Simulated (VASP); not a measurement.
## MgS: single-point calculation (part 1 of 2)

MgS (P1, 2 atoms in the cell), computed with DFT, PBEsol, plane waves, PAW (VASP 6.6.1).

The structure was built on a prototype by a generator. It belongs to a series of runs on one base structure; here: strained and displaced.

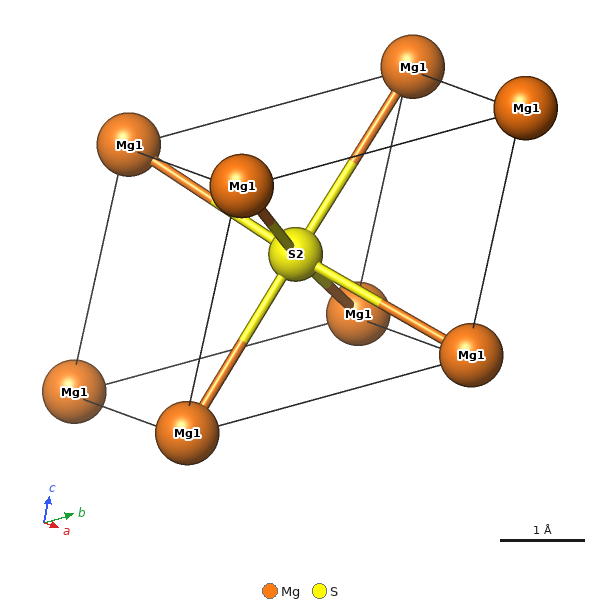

**Figure 1.** The input geometry (ball-and-stick view of the reduced cell, seen slightly off an axis; atoms are numbered from 1 in the order of the input). Near neighbours in the crystal (not all of them lie inside the picture): Mg has 6 S at 2.52 to 2.65 Å; S has 6 Mg at 2.52 to 2.65 Å.

INCAR:
```
ENCUT = 520.000000
SIGMA = 0.020000
EDIFF = 1.00e-07
GGA = PS
PREC = Accurate
IBRION = -1
ISIF = 2
ISMEAR = -1
NBANDS = 11
NELM = 120
NSW = 0
LASPH = .TRUE.
LCHARG = .TRUE.
LELF = .TRUE.
LWAVE = .FALSE.
LREAL = .FALSE.
```

KPOINTS:
```
KPOINTS created by Atomic Simulation Environment
0
Gamma
8 8 8
0 0 0
```

POSCAR:
```
Mg S
 1.0000000000000000
     0.0485000000000000    2.5093999999999999    2.5331999999999999
     2.5674000000000001   -0.0000000000000000    2.5817999999999999
     2.6234000000000002    2.6139000000000001   -0.0560000000000000
 Mg  S
   1   1
Cartesian
  0.0854001800000000  2.4635820599999998  2.4816327400000002
  2.6234102900000003  2.5452555800000001  2.5466293200000001
```

Hardware: 1 CPU thread, shared host.

Command:
```bash
mpirun -np 1 vasp_std
```

OSZICAR:
```
N       E                     dE             d eps       ncg     rms          rms(c)
DAV:   1     0.211461758699E+02    0.21146E+02   -0.36012E+03  5944   0.595E+02
DAV:   2    -0.806232281379E+01   -0.29208E+02   -0.27843E+02  7274   0.101E+02
DAV:   3    -0.939976579492E+01   -0.13374E+01   -0.13352E+01  7101   0.226E+01
DAV:   4    -0.940766772655E+01   -0.79019E-02   -0.79012E-02  6844   0.207E+00
DAV:   5    -0.940773272559E+01   -0.64999E-04   -0.64998E-04  7118   0.185E-01    0.428E+00
DAV:   6    -0.908510501885E+01    0.32263E+00   -0.66339E-01  6623   0.321E+00    0.323E+00
DAV:   7    -0.904349752281E+01    0.41607E-01   -0.18893E-01  6950   0.185E+00    0.198E+00
DAV:   8    -0.904103614892E+01    0.24614E-02   -0.10343E-02  6410   0.581E-01    0.775E-01
DAV:   9    -0.904080448883E+01    0.23166E-03   -0.56634E-04  6785   0.133E-01    0.300E-01
DAV:  10    -0.904079777674E+01    0.67121E-05   -0.13046E-04  6763   0.519E-02    0.602E-03
DAV:  11    -0.904079802405E+01   -0.24731E-06   -0.18653E-06  6964   0.826E-03    0.124E-02
DAV:  12    -0.904079795361E+01    0.70435E-07   -0.16385E-07  6179   0.230E-03
   1 F= -.90407980E+01 E0= -.90407980E+01  d E =-.297379E-11
```

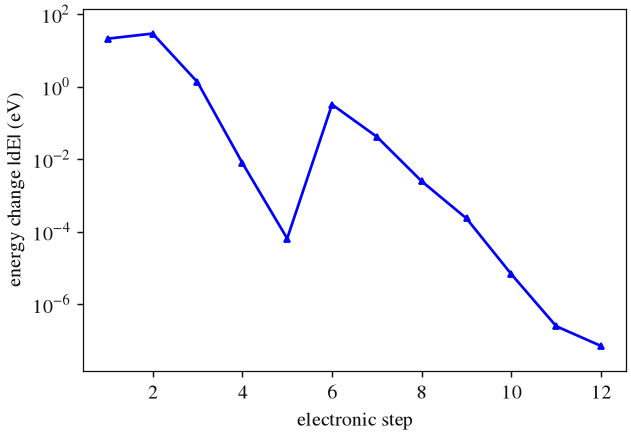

**Figure 2.** Convergence of the self-consistent field: energy change |dE| against the electronic step. It takes 12 electronic steps. The density is held fixed in the first few steps, and dE rises again when its update begins.

Parts of OUTCAR:
```
k-points           NKPTS =    260   k-points in BZ     NKDIM =    260   number of bands    NBANDS=     11

   NELECT =       8.0000    total number of electrons

   dimension x,y,z NGX =    28 NGY =   28 NGZ =   28
   dimension x,y,z NGXF=    56 NGYF=   56 NGZF=   56

  energy-cutoff  :      520.00
  volume of cell :       34.03
      direct lattice vectors                 reciprocal lattice vectors
     0.048500000  2.509400000  2.533200000    -0.198312259  0.203257939  0.197206171
     2.567400000  0.000000000  2.581800000     0.198708699 -0.195366208  0.189726271
     2.623400000  2.613900000 -0.056000000     0.190384017  0.187438130 -0.189322150

 k-points in reciprocal lattice and weights: KPOINTS created by Atomic Simulation Env
   0.00000000  0.00000000  0.00000000       0.002
   0.12500000  0.00000000 -0.00000000       0.004
   0.25000000  0.00000000 -0.00000000       0.004
   0.37500000 -0.00000000 -0.00000000       0.004
   0.50000000  0.00000000 -0.00000000       0.002
   0.00000000  0.12500000  0.00000000       0.004
   0.12500000  0.12500000 -0.00000000       0.004
   0.25000000  0.12500000 -0.00000000       0.004
   0.37500000  0.12500000  0.00000000       0.004
   0.50000000  0.12500000 -0.00000000       0.004
  -0.37500000  0.12500000  0.00000000       0.004
  -0.25000000  0.12500000  0.00000000       0.004
  -0.12500000  0.12500000  0.00000000       0.004
   0.00000000  0.25000000  0.00000000       0.004
   0.12500000  0.25000000  0.00000000       0.004
   0.25000000  0.25000000 -0.00000000       0.004
   0.37500000  0.25000000 -0.00000000       0.004
   0.50000000  0.25000000 -0.00000000       0.004
  -0.37500000  0.25000000  0.00000000       0.004
  -0.25000000  0.25000000  0.00000000       0.004
  -0.12500000  0.25000000  0.00000000       0.004
  -0.00000000  0.37500000 -0.00000000       0.004
   0.12500000  0.37500000 -0.00000000       0.004
   0.25000000  0.37500000  0.00000000       0.004
   0.37500000  0.37500000 -0.00000000       0.004
   0.50000000  0.37500000 -0.00000000       0.004
  -0.37500000  0.37500000  0.00000000       0.004
  -0.25000000  0.37500000  0.00000000       0.004
  -0.12500000  0.37500000  0.00000000       0.004
   0.00000000  0.50000000  0.00000000       0.002
   0.12500000  0.50000000  0.00000000       0.004
   0.25000000  0.50000000  0.00000000       0.004
   0.37500000  0.50000000  0.00000000       0.004
   0.50000000  0.50000000 -0.00000000       0.002
   0.00000000  0.00000000  0.12500000       0.004
   0.12500000  0.00000000  0.12500000       0.004
   0.25000000  0.00000000  0.12500000       0.004
   0.37500000 -0.00000000  0.12500000       0.004
   0.50000000  0.00000000  0.12500000       0.004
  -0.37500000  0.00000000  0.12500000       0.004
  -0.25000000  0.00000000  0.12500000       0.004
  -0.12500000  0.00000000  0.12500000       0.004
  -0.00000000  0.12500000  0.12500000       0.004
   0.12500000  0.12500000  0.12500000       0.004
   0.25000000  0.12500000  0.12500000       0.004
   0.37500000  0.12500000  0.12500000       0.004
   0.50000000  0.12500000  0.12500000       0.004
  -0.37500000  0.12500000  0.12500000       0.004
  -0.25000000  0.12500000  0.12500000       0.004
  -0.12500000  0.12500000  0.12500000       0.004
  -0.00000000  0.25000000  0.12500000       0.004
   0.12500000  0.25000000  0.12500000       0.004
   0.25000000  0.25000000  0.12500000       0.004
   0.37500000  0.25000000  0.12500000       0.004
   0.50000000  0.25000000  0.12500000       0.004
  -0.37500000  0.25000000  0.12500000       0.004
  -0.25000000  0.25000000  0.12500000       0.004
  -0.12500000  0.25000000  0.12500000       0.004
  -0.00000000  0.37500000  0.12500000       0.004
   0.12500000  0.37500000  0.12500000       0.004
   0.25000000  0.37500000  0.12500000       0.004
   0.37500000  0.37500000  0.12500000       0.004
   0.50000000  0.37500000  0.12500000       0.004
  -0.37500000  0.37500000  0.12500000       0.004
  -0.25000000  0.37500000  0.12500000       0.004
  -0.12500000  0.37500000  0.12500000       0.004
  -0.00000000  0.50000000  0.12500000       0.004
   0.12500000  0.50000000  0.12500000       0.004
   0.25000000  0.50000000  0.12500000       0.004
   0.37500000  0.50000000  0.12500000       0.004
   0.50000000  0.50000000  0.12500000       0.004
  -0.37500000  0.50000000  0.12500000       0.004
  -0.25000000  0.50000000  0.12500000       0.004
  -0.12500000  0.50000000  0.12500000       0.004
   0.00000000 -0.37500000  0.12500000       0.004
   0.12500000 -0.37500000  0.12500000       0.004
   0.25000000 -0.37500000  0.12500000       0.004
   0.37500000 -0.37500000  0.12500000       0.004
   0.50000000 -0.37500000  0.12500000       0.004
  -0.37500000 -0.37500000  0.12500000       0.004
  -0.25000000 -0.37500000  0.12500000       0.004
  -0.12500000 -0.37500000  0.12500000       0.004
   0.00000000 -0.25000000  0.12500000       0.004
   0.12500000 -0.25000000  0.12500000       0.004
   0.25000000 -0.25000000  0.12500000       0.004
   0.37500000 -0.25000000  0.12500000       0.004
   0.50000000 -0.25000000  0.12500000       0.004
  -0.37500000 -0.25000000  0.12500000       0.004
  -0.25000000 -0.25000000  0.12500000       0.004
  -0.12500000 -0.25000000  0.12500000       0.004
   0.00000000 -0.12500000  0.12500000       0.004
   0.12500000 -0.12500000  0.12500000       0.004
   0.25000000 -0.12500000  0.12500000       0.004
   0.37500000 -0.12500000  0.12500000       0.004
   0.50000000 -0.12500000  0.12500000       0.004
  -0.37500000 -0.12500000  0.12500000       0.004
  -0.25000000 -0.12500000  0.12500000       0.004
  -0.12500000 -0.12500000  0.12500000       0.004
   0.00000000  0.00000000  0.25000000       0.004
   0.12500000  0.00000000  0.25000000       0.004
   0.25000000  0.00000000  0.25000000       0.004
   0.37500000  0.00000000  0.25000000       0.004
   0.50000000  0.00000000  0.25000000       0.004
  -0.37500000  0.00000000  0.25000000       0.004
  -0.25000000  0.00000000  0.25000000       0.004
  -0.12500000  0.00000000  0.25000000       0.004
  -0.00000000  0.12500000  0.25000000       0.004
   0.12500000  0.12500000  0.25000000       0.004
   0.25000000  0.12500000  0.25000000       0.004
   0.37500000  0.12500000  0.25000000       0.004
   0.50000000  0.12500000  0.25000000       0.004
  -0.37500000  0.12500000  0.25000000       0.004
  -0.25000000  0.12500000  0.25000000       0.004
  -0.12500000  0.12500000  0.25000000       0.004
  -0.00000000  0.25000000  0.25000000       0.004
   0.12500000  0.25000000  0.25000000       0.004
   0.25000000  0.25000000  0.25000000       0.004
   0.37500000  0.25000000  0.25000000       0.004
   0.50000000  0.25000000  0.25000000       0.004
  -0.37500000  0.25000000  0.25000000       0.004
  -0.25000000  0.25000000  0.25000000       0.004
  -0.12500000  0.25000000  0.25000000       0.004
  -0.00000000  0.37500000  0.25000000       0.004
   0.12500000  0.37500000  0.25000000       0.004
   0.25000000  0.37500000  0.25000000       0.004
   0.37500000  0.37500000  0.25000000       0.004
   0.50000000  0.37500000  0.25000000       0.004
  -0.37500000  0.37500000  0.25000000       0.004
  -0.25000000  0.37500000  0.25000000       0.004
  -0.12500000  0.37500000  0.25000000       0.004
  -0.00000000  0.50000000  0.25000000       0.004
   0.12500000  0.50000000  0.25000000       0.004
   0.25000000  0.50000000  0.25000000       0.004
   0.37500000  0.50000000  0.25000000       0.004
   0.50000000  0.50000000  0.25000000       0.004
  -0.37500000  0.50000000  0.25000000       0.004
  -0.25000000  0.50000000  0.25000000       0.004
  -0.12500000  0.50000000  0.25000000       0.004
   0.00000000 -0.37500000  0.25000000       0.004
   0.12500000 -0.37500000  0.25000000       0.004
   0.25000000 -0.37500000  0.25000000       0.004
   0.37500000 -0.37500000  0.25000000       0.004
   0.50000000 -0.37500000  0.25000000       0.004
  -0.37500000 -0.37500000  0.25000000       0.004
  -0.25000000 -0.37500000  0.25000000       0.004
  -0.12500000 -0.37500000  0.25000000       0.004
   0.00000000 -0.25000000  0.25000000       0.004
   0.12500000 -0.25000000  0.25000000       0.004
   0.25000000 -0.25000000  0.25000000       0.004
   0.37500000 -0.25000000  0.25000000       0.004
   0.50000000 -0.25000000  0.25000000       0.004
  -0.37500000 -0.25000000  0.25000000       0.004
  -0.25000000 -0.25000000  0.25000000       0.004
  -0.12500000 -0.25000000  0.25000000       0.004
  -0.00000000 -0.12500000  0.25000000       0.004
   0.12500000 -0.12500000  0.25000000       0.004
   0.25000000 -0.12500000  0.25000000       0.004
   0.37500000 -0.12500000  0.25000000       0.004
   0.50000000 -0.12500000  0.25000000       0.004
  -0.37500000 -0.12500000  0.25000000       0.004
  -0.25000000 -0.12500000  0.25000000       0.004
  -0.12500000 -0.12500000  0.25000000       0.004
   0.00000000  0.00000000  0.37500000       0.004
   0.12500000  0.00000000  0.37500000       0.004
   0.25000000  0.00000000  0.37500000       0.004
   0.37500000  0.00000000  0.37500000       0.004
   0.50000000  0.00000000  0.37500000       0.004
  -0.37500000  0.00000000  0.37500000       0.004
  -0.25000000  0.00000000  0.37500000       0.004
  -0.12500000  0.00000000  0.37500000       0.004
   0.00000000  0.12500000  0.37500000       0.004
   0.12500000  0.12500000  0.37500000       0.004
   0.25000000  0.12500000  0.37500000       0.004
   0.37500000  0.12500000  0.37500000       0.004
   0.50000000  0.12500000  0.37500000       0.004
```

Run time: the PBEsol single point behind this (2 atoms in its input) took 76 s of wall time on one MPI rank of Intel Xeon Platinum 8488C. The machine was shared with other jobs.
